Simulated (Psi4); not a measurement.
# CH3F3Si (methyltrifluorosilane) at 3 levels

Aim: a comparison of 3 runs (HF/6-31G*, MP2/6-31G*, CCSD/6-31G*) of CH3F3Si (methyltrifluorosilane). 

Program for the calculation: Psi4 1.11.

**1. The system as given**

CH3F3Si has 8 atoms, charge 0, and is taken as a singlet. SMILES: `C[Si](F)(F)F`. The Si2–F3 distance was set to 2.842 Å, away from the relaxed value. At this shape a bond of the SMILES string is far longer than usual.

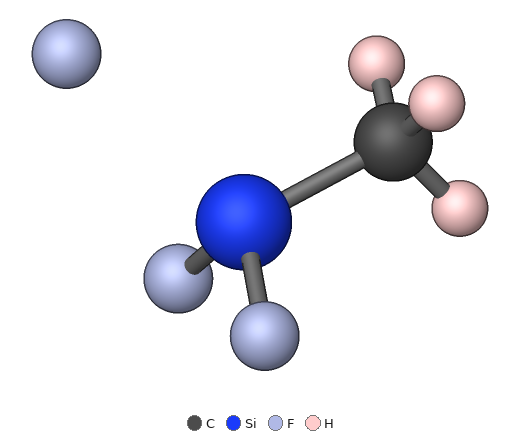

The structure, seen from a chosen angle (carbon dark grey, silicon blue, fluorine light blue, hydrogen pink).

**2. A single-point energy at HF/6-31G(d) (spherical functions) (run 1)**

File ch3f3si.xyz:

```xyz
8
CH3F3Si
C     -1.821778     0.368259     0.015521
Si    -0.313678     0.692459    -0.964879
F      1.973400    -0.547200     0.179200
F     -0.447078     0.147959    -2.440879
F     -0.002478     2.236959    -1.066279
H     -2.018678    -0.704241     0.071021
H     -1.706778     0.750859     1.031621
H     -2.686278     0.854659    -0.440579
```

File run.py:

```python
import numpy as np
from ase.calculators.psi4 import Psi4
from ase.io import read

atoms = read('ch3f3si.xyz')
calc = Psi4(atoms=atoms, method='hf', basis='6-31G*', memory='1600MB', num_threads=1, charge=0, multiplicity=1, label='calc')
calc.psi4.set_options({'puream': True, 'e_convergence': 1e-09, 'd_convergence': 1e-08, 'scf_type': 'pk'})
atoms.calc = calc

print(f'energy: {atoms.get_potential_energy():.6f} eV')
```

Command:

```bash
$ python run.py
```

calc.dat:

```text
[...]
  Running in c1 symmetry.
[...]
  Nuclear repulsion =  231.088403406330514
[...]
  Multiplicity = 1
[...]
  Nalpha       = 25
  Nbeta        = 25
[...]
    Number of basis functions: 80
[...]
   @RHF iter   1:  -626.62905963645039   -1.26502e+00   8.24457e-03 ADIIS/DIIS
[...]
   @RHF iter  13:  -626.82837956755770   -9.09495e-11   9.27520e-09 DIIS
[...]
    Orbital Energies [Eh]
    ---------------------
    Doubly Occupied:
       1A    -68.990064     2A    -26.370532     3A    -26.370502
       4A    -26.116629     5A    -11.295444     6A     -6.329034
       7A     -4.436468     8A     -4.436429     9A     -4.433970
      10A     -1.675972    11A     -1.655820    12A     -1.340175
      13A     -1.038741    14A     -0.846578    15A     -0.781077
      16A     -0.756170    17A     -0.748710    18A     -0.721703
      19A     -0.708509    20A     -0.640143    21A     -0.633706
      22A     -0.592240    23A     -0.455402    24A     -0.455008
      25A     -0.403809
[...]
  @RHF Final Energy:  -626.82837956755770
   => Energetics <=
    Nuclear Repulsion Energy =            231.0884034063305137
    One-Electron Energy =               -1331.3678946058066686
    Two-Electron Energy =                 473.4511116319183657
    Total Energy =                       -626.8283795675577039
[...]
 Multipole Moments:
 ------------------------------------------------------------------------------------
     Multipole            Electronic (a.u.)      Nuclear  (a.u.)        Total (a.u.)
 ------------------------------------------------------------------------------------
 L = 1.  Multiply by 2.5417464519 to convert [e a0] to [Debye]
 Dipole X            :          4.5748232           -7.4548303           -2.8800071
 Dipole Y            :          1.6817237           -0.8760752            0.8056485
 Dipole Z            :         -4.0350899            3.7427778           -0.2923121
 Magnitude           :                                                    3.0048223
[...]
```

Standard output:

```text
energy: -17056.869007 eV
```

Run time: 1.9 s. Hardware: 1 thread of Intel Xeon 6975P-C (Granite Rapids), shared host; peak memory 0.28 GiB.

**3. The energy at MP2/6-31G(d) (spherical functions) (run 2)**

File input.inp:

```
memory 1.6 GB

molecule {
  0 1
  C     -3.44266148     0.69590865     0.02933044
  Si    -0.59276551     1.30855786    -1.82335705
  F      3.72918553    -1.03405814     0.33863892
  F     -0.84485498     0.27960199    -4.61259281
  F     -0.00468274     4.22723986    -2.01497528
  H     -3.81474855    -1.33082262     0.13421024
  H     -3.22534298     1.41891787     1.94948115
  H     -5.07632971     1.61507144    -0.83257365
  units bohr
  symmetry c1
  no_reorient
  no_com
}

set globals {
  basis           6-31G*
  puream          true
  e_convergence   1e-09
  d_convergence   1e-08
  scf_type        pk
  num_frozen_docc 9
  mp2_type        conv
}

e, wfn = energy("mp2", return_wfn=True)
print_variables()
```

Command:

```bash
$ psi4 -i input.inp -o input.out -n 1
```

input.out:

```text
[...]
  Running in c1 symmetry.
[...]
  Nuclear repulsion =  231.088403593242106
[...]
  Multiplicity = 1
[...]
  Nalpha       = 25
  Nbeta        = 25
[...]
    Number of basis functions: 80
[...]
   @RHF iter   1:  -626.62905963722460   -1.26502e+00   8.24457e-03 ADIIS/DIIS
[...]
   @RHF iter  13:  -626.82837956819435   -8.98126e-11   9.27519e-09 DIIS
[...]
    Orbital Energies [Eh]
    ---------------------
    Doubly Occupied:
       1A    -68.990064     2A    -26.370532     3A    -26.370502
       4A    -26.116629     5A    -11.295444     6A     -6.329034
       7A     -4.436468     8A     -4.436429     9A     -4.433970
      10A     -1.675972    11A     -1.655820    12A     -1.340175
      13A     -1.038741    14A     -0.846578    15A     -0.781077
      16A     -0.756170    17A     -0.748710    18A     -0.721703
      19A     -0.708509    20A     -0.640143    21A     -0.633706
      22A     -0.592240    23A     -0.455402    24A     -0.455008
      25A     -0.403809
[...]
  @RHF Final Energy:  -626.82837956819435
   => Energetics <=
    Nuclear Repulsion Energy =            231.0884035932421057
    One-Electron Energy =               -1331.3678949806030687
    Two-Electron Energy =                 473.4511118191664991
    Total Energy =                       -626.8283795681943502
[...]
 Multipole Moments:
 ------------------------------------------------------------------------------------
     Multipole            Electronic (a.u.)      Nuclear  (a.u.)        Total (a.u.)
 ------------------------------------------------------------------------------------
 L = 1.  Multiply by 2.5417464519 to convert [e a0] to [Debye]
 Dipole X            :         12.2742698          -15.1542770           -2.8800071
 Dipole Y            :        -54.6478335           55.4534820            0.8056485
 Dipole Z            :         80.4079487          -80.7002609           -0.2923121
 Magnitude           :                                                    3.0048223
[...]
	SCS-MP2 Total Energy (a.u.)        :  -627.55506998784438
	SOS-MP2 Total Energy (a.u.)        :  -627.48830793115019
	SCSN-MP2 Total Energy (a.u.)       :  -627.18088322753988
[...]
	SOS-PI-MP2 Total Energy (a.u.)     :  -627.59829599164277
[...]
	MP2 Total Energy (a.u.)            :  -627.57860604074017
[...]
```

Wall time 3.3 s (1 thread of Intel Xeon 6975P-C (Granite Rapids), shared host); peak memory 0.36 GiB.

**4. A single-point energy at CCSD/6-31G(d) (spherical functions) (run 3)**

File job.json:

```json
{
  "schema_name": "qcschema_input",
  "schema_version": 1,
  "molecule": {
    "schema_name": "qcschema_molecule",
    "schema_version": 2,
    "symbols": ["C", "Si", "F", "F", "F", "H", "H", "H"],
    "geometry": [-3.44266148, 0.69590865, 0.02933044, -0.59276551, 1.30855786, -1.82335705, 3.72918553, -1.03405814, 0.33863892, -0.84485498, 0.27960199, -4.61259281, -0.00468274, 4.22723986, -2.01497528, -3.81474855, -1.33082262, 0.13421024, -3.22534298, 1.41891787, 1.94948115, -5.07632971, 1.61507144, -0.83257365],
    "molecular_charge": 0,
    "molecular_multiplicity": 1,
    "fix_symmetry": "c1",
    "fix_com": true,
    "fix_orientation": true
  },
  "driver": "energy",
  "model": {
    "method": "ccsd",
    "basis": "6-31G*"
  },
  "keywords": {
    "reference": "rhf",
    "puream": true,
    "e_convergence": 1e-09,
    "d_convergence": 1e-08,
    "scf_type": "pk",
    "num_frozen_docc": 9
  }
}
```

Command:

```bash
$ psi4 --qcschema job.json -n 1 --memory 1600MB
```

stdout:

```text
[...]
  Running in c1 symmetry.
[...]
  Nuclear repulsion =  231.088403593242106
[...]
  Multiplicity = 1
[...]
  Nalpha       = 25
  Nbeta        = 25
[...]
    Number of basis functions: 80
[...]
   @RHF iter   1:  -626.62905963722460   -1.26502e+00   8.24457e-03 DIIS/ADIIS
[...]
   @RHF iter  13:  -626.82837956819435   -8.98126e-11   9.27519e-09 DIIS
[...]
    Orbital Energies [Eh]
    ---------------------
    Doubly Occupied:
       1A    -68.990064     2A    -26.370532     3A    -26.370502
       4A    -26.116629     5A    -11.295444     6A     -6.329034
       7A     -4.436468     8A     -4.436429     9A     -4.433970
      10A     -1.675972    11A     -1.655820    12A     -1.340175
      13A     -1.038741    14A     -0.846578    15A     -0.781077
      16A     -0.756170    17A     -0.748710    18A     -0.721703
      19A     -0.708509    20A     -0.640143    21A     -0.633706
      22A     -0.592240    23A     -0.455402    24A     -0.455008
      25A     -0.403809
[...]
  @RHF Final Energy:  -626.82837956819435
   => Energetics <=
    Nuclear Repulsion Energy =            231.0884035932421057
    One-Electron Energy =               -1331.3678949806030687
    Two-Electron Energy =                 473.4511118191664991
    Total Energy =                       -626.8283795681943502
[...]
 Multipole Moments:
 ------------------------------------------------------------------------------------
     Multipole            Electronic (a.u.)      Nuclear  (a.u.)        Total (a.u.)
 ------------------------------------------------------------------------------------
 L = 1.  Multiply by 2.5417464519 to convert [e a0] to [Debye]
 Dipole X            :         12.2742698          -15.1542770           -2.8800071
 Dipole Y            :        -54.6478335           55.4534820            0.8056485
 Dipole Z            :         80.4079487          -80.7002609           -0.2923121
 Magnitude           :                                                    3.0048223
[...]
      * MP2 total energy                      = -627.578606040741533
[...]
      * CCSD total energy                     = -627.598279128185823
[...]
```

The result, in JSON:

```text
{
 "driver": "energy",
 "model": {
  "method": "ccsd",
  "basis": "6-31G*"
 },
 "success": true,
 "return_result": -627.5982791281858,
 "properties": {
  "calcinfo_nbasis": 80,
  "calcinfo_nmo": 80,
  "calcinfo_nalpha": 25,
  "calcinfo_nbeta": 25,
  "calcinfo_natom": 8,
  "nuclear_repulsion_energy": 231.0884035932421,
  "return_energy": -627.5982791281858,
  "scf_one_electron_energy": -1331.367894980603,
  "scf_two_electron_energy": 473.4511118191665,
  "scf_dipole_moment": [-2.8800071307710056, 0.8056485485141209, -0.29231212399247397],
  "scf_total_energy": -626.8283795681944,
  "scf_iterations": 13,
  "mp2_same_spin_correlation_energy": -0.2002861700827182,
  "mp2_opposite_spin_correlation_energy": -0.5499403024631926,
  "mp2_singles_energy": -1.2348076792921272e-27,
  "mp2_doubles_energy": -0.7502264725459108,
  "mp2_correlation_energy": -0.7502264725459108,
  "mp2_total_energy": -627.5786060407415,
  "ccsd_same_spin_correlation_energy": -0.17507627952042104,
  "ccsd_opposite_spin_correlation_energy": -0.5948232804697637,
  "ccsd_singles_energy": 0.0,
  "ccsd_doubles_energy": -0.7698995599901848,
  "ccsd_correlation_energy": -0.7698995599901841,
  "ccsd_total_energy": -627.5982791281858,
  "ccsd_iterations": 24
 }
}
```

Run time: 17 s. Hardware: 1 thread of Intel Xeon 6975P-C (Granite Rapids), shared host; peak memory 0.43 GiB.

**5. The series**

```
run                              level  frozen core orbitals  mp2 type  energy (Eh)  HOMO energy (eV)  LUMO energy (eV)  HOMO–LUMO gap (eV)  wall time
  1    HF/6-31G* (spherical functions)                     0         –  -626.828380            -10.99             -0.35               10.64      1.9 s
  2   MP2/6-31G* (spherical functions)                     9      conv  -627.578606            -10.99             -0.35               10.64      3.3 s
  3  CCSD/6-31G* (spherical functions)                     9         –  -627.598279            -10.99             -0.35               10.64       17 s
```

**6. Results**

```
                                          quantity          value
                               run 3: total energy  -627.59828 Eh
        run 3: HOMO energy (Hartree–Fock orbitals)      -10.99 eV
        run 3: LUMO energy (Hartree–Fock orbitals)       -0.35 eV
      run 3: HOMO–LUMO gap (Hartree–Fock orbitals)       10.64 eV
run 3: correlation energy (9 core orbitals frozen)     -769.9 mEh
                              run 3: T1 diagnostic          0.032
```

**Reading.** Below the HF energy at the same shape and in the same basis (6-31G*): MP2 -750.2 mEh; CCSD -769.9 mEh. In run 3 the T1 diagnostic is large, so a single reference may not serve. All runs together took 22 s, the longest 17 s.
